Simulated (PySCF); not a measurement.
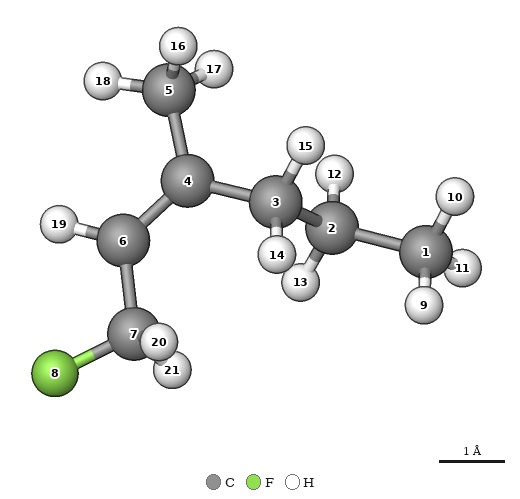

C$_{7}$H$_{13}$F, before the relaxation. The picture is a ball-and-stick view, seen at a tilt.

The start comes from GFN2-xTB. Its atoms were then displaced at random by about 0.01 Å.

All numbers below come from PBE0-D3(BJ)/def2-SVP geometry optimisation, gas phase in PySCF 2.14.0, density-fitted response routines.

```xyz
21

C     2.5733   -1.1915    0.2009
C     1.3337   -0.5111   -0.4479
C     0.4688    0.2373    0.5814
C    -0.6976    0.8551   -0.0437
C    -0.5504    2.2285   -0.5987
C    -1.8947    0.2204   -0.1421
C    -2.1684   -1.1628    0.3741
F    -3.5033   -1.4356    0.2546
H     2.2403   -1.8915    0.9595
H     3.1731   -0.4244    0.6989
H     3.1449   -1.6782   -0.5443
H     1.6762    0.1965   -1.2067
H     0.6981   -1.2553   -0.9455
H     0.1818   -0.4580    1.3823
H     1.0932    1.0138    1.0446
H    -0.3280    2.9452    0.2286
H     0.2946    2.2686   -1.2827
H    -1.4475    2.5829   -1.1021
H    -2.7376    0.6783   -0.6197
H    -1.9528   -1.2624    1.4419
H    -1.6689   -1.9335   -0.2107
```

Question: Where does the relaxation end?

Answer: The atom that moves furthest after the best rigid fit is H21 (0.80 Å). By element the largest moves are H 0.80 Å, F 0.74 Å, C 0.14 Å. Some distances before and after: C3–C4 1.460 → 1.506 Å, C1–H11 1.058 → 1.101 Å, C1–C2 1.556 → 1.520 Å, C6–H19 1.072 → 1.097 Å. Among the angles between lasting bonds that change: H20–C7–H21 111.7° → 107.6°, H9–C1–H11 111.2° → 107.6°, F8–C7–H20 105.0° → 108.6°. Among other motions, groups turn about C6–C7 by about 40°. Over 15 geometry steps the energy falls by 5.29 kcal/mol. Cost: 6.7 min on 1 thread of Arm Neoverse N1 (shared host).

Step by step:

| step | E − E(0), kcal/mol |
| --- | --- |
| 0 | 0.00 |
| 1 | -4.12 |
| 2 | -4.41 |
| 3 | -4.38 |
| 4 | -4.58 |
| 5 | -4.65 |
| 6 | -4.79 |
| 7 | -4.99 |
| 8 | -5.05 |
| 9 | -5.10 |
| 10 | -5.19 |
| 11 | -4.77 |
| 12 | -5.15 |
| 13 | -5.27 |
| 14 | -5.28 |
| 15 | -5.29 |

Final geometry:

```xyz
21

C     2.6192   -1.0985    0.2645
C     1.3762   -0.5216   -0.3920
C     0.4558    0.1970    0.5974
C    -0.7491    0.8232   -0.0545
C    -0.5401    2.2010   -0.6078
C    -1.9313    0.2004   -0.1826
C    -2.2734   -1.1712    0.2813
F    -3.4812   -1.1631    0.9443
H     2.3559   -1.8275    1.0479
H     3.2223   -0.3090    0.7411
H     3.2615   -1.6128   -0.4665
H     1.6685    0.1775   -1.1944
H     0.8047   -1.3234   -0.8901
H     0.1500   -0.5156    1.3809
H     1.0325    0.9855    1.1120
H    -0.2824    2.9062    0.2005
H     0.3025    2.2211   -1.3195
H    -1.4334    2.5782   -1.1246
H    -2.7518    0.7211   -0.6907
H    -1.5054   -1.5864    0.9547
H    -2.3722   -1.8599   -0.5788
```

The end point in the same view:

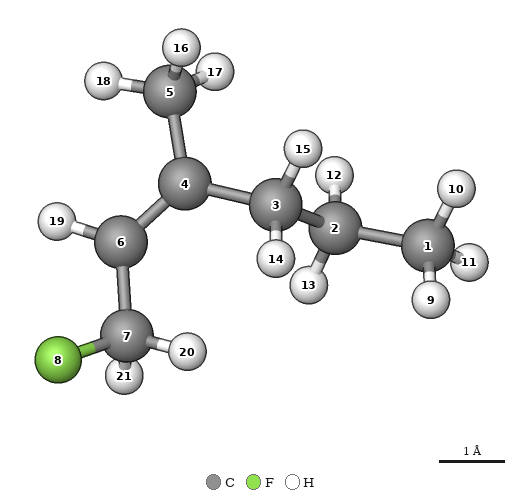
